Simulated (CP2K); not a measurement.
# PM6 run of [CH5B4]− ([closo-1-CB4 (H on C)]-)

What is the energy change on altering one bond length of [CH5B4]− ([closo-1-CB4 (H on C)]-) at PM6? The job is set up through an ASE script.

The calculation is run with CP2K 2026.2.

6 further runs of the same task are left out: 2 that didn't finish, 4 set aside as unsound or not needed.

## 1. The structure to begin with

[CH5B4]− has 10 atoms, charge -1, and is taken as a singlet. The coordinates come from a GFN2-xTB relaxation.

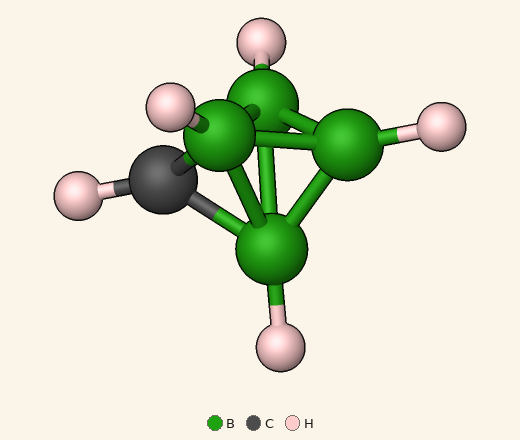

Viewed from a chosen angle; boron green, carbon dark grey, hydrogen pink.

## 2. Energy and gradient at PM6

run.py

```python
import numpy as np
from ase import Atoms
from ase.calculators.cp2k import CP2K

atoms = Atoms(['B', 'B', 'C', 'B', 'B', 'H', 'H', 'H', 'H', 'H'],
              positions=[(0.112780, 0.664670, 0.831790),
                         (0.655720, -0.840550, -0.106420),
                         (0.672990, 0.630970, -0.622240),
                         (-0.760470, -0.712950, 0.703820),
                         (-0.805280, 0.140250, -0.691830),
                         (0.359240, 1.517060, 1.643920),
                         (1.505020, -1.660450, -0.336350),
                         (1.332440, 1.249800, -1.232160),
                         (-1.492730, -1.398030, 1.381250),
                         (-1.579710, 0.409220, -1.571790)])
atoms.set_cell([13.1, 13.2, 13.2])
atoms.center()
cp2k_input = """
&FORCE_EVAL
  METHOD Quickstep
  &DFT
    CHARGE -1
    # Quickstep
    &QS
      METHOD PM6
      EPS_DEFAULT 1.0E-10
      &SE
        &COULOMB
          CUTOFF [angstrom] 50
          RC_RANGE [angstrom] 0
        &END COULOMB
        &EXCHANGE
          CUTOFF [angstrom] 50
          RC_RANGE [angstrom] 0
        &END EXCHANGE
      &END SE
    &END QS
    # no periodic images
    &POISSON
      PERIODIC NONE
      POISSON_SOLVER ANALYTIC
    &END POISSON
    # SCF settings
    &SCF
      SCF_GUESS ATOMIC
      EPS_SCF 1.0E-07
      MAX_SCF 150
      ADDED_MOS 8
      &DIAGONALIZATION
        ALGORITHM STANDARD
      &END DIAGONALIZATION
      &MIXING
        METHOD DIRECT_P_MIXING
        ALPHA 0.4
      &END MIXING
    &END SCF
    # extra output
    &PRINT
      &MOMENTS
        PERIODIC F
        REFERENCE COM
        MAX_MOMENT 1
      &END MOMENTS
      &MO ON
        ENERGIES T
        OCCUPATION_NUMBERS T
        NDIGITS 6
        &EACH
          QS_SCF 0
        &END EACH
        ADD_LAST NUMERIC
      &END MO
      &HIRSHFELD OFF
      &END HIRSHFELD
    &END PRINT
  &END DFT
  # structure
  &SUBSYS
  &END SUBSYS
&END FORCE_EVAL
"""
calculator = CP2K(command="cp2k.psmp -s", label="qs", inp=cp2k_input, basis_set=None, basis_set_file=None, potential_file=None, pseudo_potential=None, xc=None, cutoff=None, max_scf=None, charge=None, uks=False,
            force_eval_method=None, print_level="LOW", poisson_solver=None, stress_tensor=False)
atoms.calc = calculator
print("E / eV:", round(atoms.get_potential_energy(), 6))
forces = atoms.get_forces()
print(np.array2string(forces, precision=5, suppress_small=True))
print("largest force / (eV/A): %.4f" % np.linalg.norm(forces, axis=1).max())
```

Run with:

```
$ OMP_NUM_THREADS=1 python run.py
```

Standard output:

```text
E / eV: -411.275404
[[ 0.07783  0.596    0.81025]
 [ 0.57317 -0.7955  -0.06788]
 [ 1.16221  1.08124 -1.08546]
 [-0.54314 -0.51333  0.50001]
 [-0.77541  0.10294 -0.61219]
 [-0.29271 -0.67341 -0.3968 ]
 [-0.67613  0.39948  0.27029]
 [-0.56357 -0.53066  0.52085]
 [ 0.67475  0.62913 -0.62422]
 [ 0.36301 -0.29588  0.68515]]
largest force / (eV/A): 1.9230
```

qs.out:

```text
CP2K| version string:                                       CP2K version 2026.2
 CP2K| Input file name                                                    qs.inp

[... 16 lines left out ...]
 *** WARNING in qs_kind_types.F:2264 :: Information provided in the input ***
[... 5 lines left out ...]
 *** WARNING in qs_kind_types.F:2264 :: Information provided in the input ***
[... 82 lines left out ...]
  *** SCF run converged in    24 steps ***
[... 9 lines left out ...]
  Heat of formation [kcal/mol]:                                12.75268182291694
[... 14 lines left out ...]
 SE_DIPOLE| Moment [a.u.]          -0.61546827      -0.57665788       0.56990552
[... 1 line left out ...]
 SE_DIPOLE| Derivative [a.u.]       0.00000000       0.00000000       0.00000000
[... 27 lines left out ...]
 -------------------------------------------------------------------------------
```

It took 0.77 s on 1 thread of Arm Neoverse V2, shared host.

## 3. The distorted shape at the same level

run.py

```python
import numpy as np
from ase import Atoms
from ase.calculators.cp2k import CP2K

atoms = Atoms(['B', 'B', 'C', 'B', 'B', 'H', 'H', 'H', 'H', 'H'],
              positions=[(0.383827, 0.570532, 1.139772),
                         (0.926767, -0.934688, 0.201562),
                         (0.944037, 0.536832, -0.314258),
                         (-0.489423, -0.807088, 1.011802),
                         (-0.534233, 0.046112, -0.383848),
                         (0.630287, 1.422922, 1.951902),
                         (1.776067, -1.754588, -0.028368),
                         (1.603487, 1.155662, -0.924178),
                         (-1.221683, -1.492168, 1.689232),
                         (-1.579710, 0.409220, -1.571790)])
atoms.set_cell([13.4, 13.2, 13.5])
atoms.center()
inp = """
&FORCE_EVAL
  METHOD Quickstep
  &DFT
    CHARGE -1
    &QS
      METHOD PM6
      EPS_DEFAULT 1.0E-10
      &SE
        &COULOMB
          CUTOFF [angstrom] 50
          RC_RANGE [angstrom] 0
        &END COULOMB
        &EXCHANGE
          CUTOFF [angstrom] 50
          RC_RANGE [angstrom] 0
        &END EXCHANGE
      &END SE
    &END QS
    &POISSON
      PERIODIC NONE
      POISSON_SOLVER ANALYTIC
    &END POISSON
    &SCF
      SCF_GUESS ATOMIC
      EPS_SCF 1.0E-07
      MAX_SCF 150
      ADDED_MOS 8
      &DIAGONALIZATION
        ALGORITHM STANDARD
      &END DIAGONALIZATION
      &MIXING
        METHOD DIRECT_P_MIXING
        ALPHA 0.4
      &END MIXING
    &END SCF
    &PRINT
      &MOMENTS
        PERIODIC F
        REFERENCE COM
        MAX_MOMENT 1
      &END MOMENTS
      &MO ON
        ENERGIES T
        OCCUPATION_NUMBERS T
        NDIGITS 6
        &EACH
          QS_SCF 0
        &END EACH
        ADD_LAST NUMERIC
      &END MO
      &HIRSHFELD OFF
      &END HIRSHFELD
    &END PRINT
  &END DFT
  &SUBSYS
  &END SUBSYS
&END FORCE_EVAL
"""
calculator = CP2K(command="cp2k.psmp -s", label="molecule", inp=inp, basis_set=None, basis_set_file=None, potential_file=None, pseudo_potential=None, xc=None, cutoff=None, max_scf=None, charge=None, uks=False,
            force_eval_method=None, print_level="LOW", poisson_solver=None, stress_tensor=False)
atoms.calc = calculator
print("E / eV:", round(atoms.get_potential_energy(), 6))
forces = atoms.get_forces()
print(np.array2string(forces, precision=5, suppress_small=True))
print("largest force / (eV/A): %.4f" % np.linalg.norm(forces, axis=1).max())
```

Run with:

```
$ OMP_NUM_THREADS=1 python run.py
```

Standard output:

```text
E / eV: -409.551765
[[ 0.0176   0.68708  0.85449]
 [ 0.57966 -0.88929 -0.13885]
 [ 1.01561  1.13047 -1.24929]
 [-0.63014 -0.50792  0.44098]
 [-3.72609  1.05053 -3.84106]
 [-0.27373 -0.67415 -0.39171]
 [-0.65927  0.40452  0.27895]
 [-0.56337 -0.5316   0.52249]
 [ 0.67495  0.62843 -0.62298]
 [ 3.5648  -1.29806  4.14699]]
largest force / (eV/A): 5.6205
```

molecule.out:

```text
CP2K| version string:                                       CP2K version 2026.2
 CP2K| Input file name                                              molecule.inp

[... 16 lines left out ...]
 *** WARNING in qs_kind_types.F:2264 :: Information provided in the input ***
[... 5 lines left out ...]
 *** WARNING in qs_kind_types.F:2264 :: Information provided in the input ***
[... 80 lines left out ...]
  *** SCF run converged in    22 steps ***
[... 9 lines left out ...]
  Heat of formation [kcal/mol]:                                52.50075253724362
[... 14 lines left out ...]
 SE_DIPOLE| Moment [a.u.]          -0.62349855      -0.57815218       0.56767926
[... 1 line left out ...]
 SE_DIPOLE| Derivative [a.u.]       0.00000000       0.00000000       0.00000000
[... 27 lines left out ...]
 -------------------------------------------------------------------------------
```

It took 0.75 s on 1 thread of Arm Neoverse V2, shared host.

## 4. Results

Level: PM6.

| quantity | value |
| --- | --- |
| first shape: total energy | -15.11409 Eh |
| first shape: HOMO energy | -3.95 eV |
| first shape: LUMO energy | 5.04 eV |
| first shape: HOMO–LUMO gap | 8.99 eV |
| first shape: heat of formation | 12.8 kcal/mol |
| distorted shape: total energy | -15.05075 Eh |
| distorted shape: HOMO energy | -3.86 eV |
| distorted shape: LUMO energy | 4.85 eV |
| distorted shape: HOMO–LUMO gap | 8.71 eV |
| distorted shape: heat of formation | 52.5 kcal/mol |
| energy change with the B5–H10 bond stretched from 1.203 to 1.624 Å | 1.724 eV |

In words: With the B5–H10 bond stretched from 1.203 to 1.624 Å the energy rises by 1.72 eV (166 kJ/mol). The first shape isn't relaxed at this level, so the change isn't measured from a minimum.
